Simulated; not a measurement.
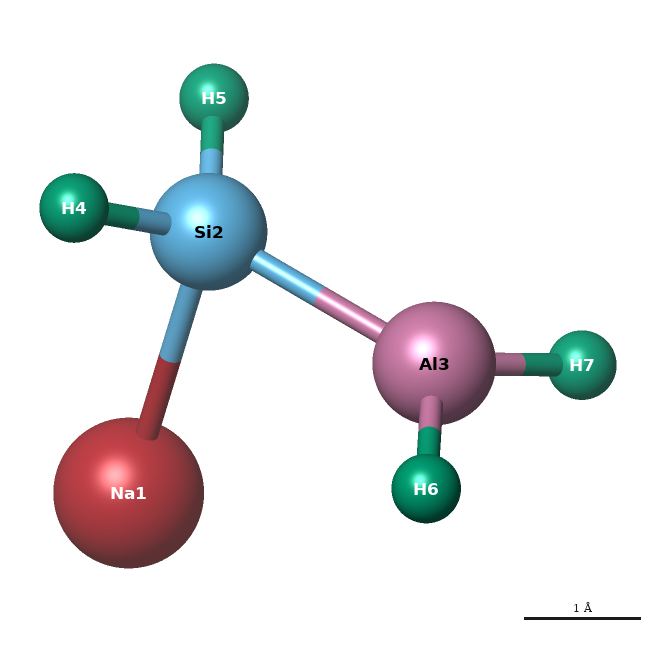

Atoms carry their numbers in the input. The computed structure is the end point of a PBE-D4/def2-SVP optimisation. No frequency run is at hand to confirm it as a minimum.

Give the bond lengths.

| bond | length (Å) |
| --- | --- |
| Na1–Si2 | 2.834 |
| Si2–Al3 | 2.353 |
| Si2–H4 | 1.512 |
| Si2–H5 | 1.512 |
| Al3–H6 | 1.612 |
| Al3–H7 | 1.612 |

Run time: the calculation behind this (7 atoms in its input) needed 54 s on 2 threads of Arm Neoverse V2. The host was shared, and the program was a development build.
